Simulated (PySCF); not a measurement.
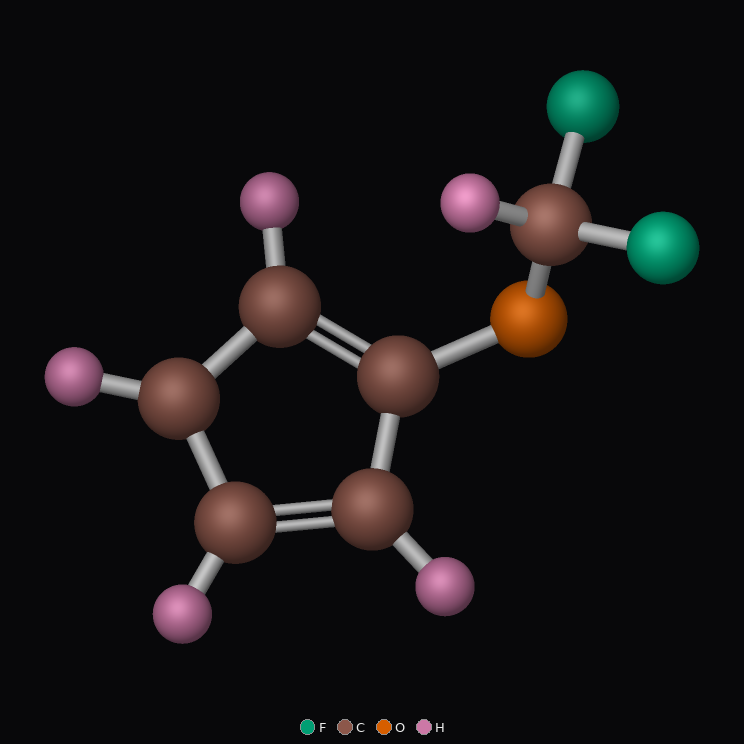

The species has charge −1 and is a spin singlet. Computed geometry: GFN2-xTB optimisation. No frequency run is at hand to confirm it as a minimum. Method: PBE0/def2-SVPD, gas phase (PySCF 2.14.0).

Predict the main results.

The species is C6H5F2O(-) (`FC(F)Oc1cc[cH-]c1`).
- HOMO energy (Kohn–Sham orbital): −0.71 eV
- mean static polarisability: 84.7 bohr³

Time and hardware: the TDDFT PBE0/def2-SVPD run behind this (14 atoms in its input) took 1.7 min of wall time on one thread (processor not recorded).
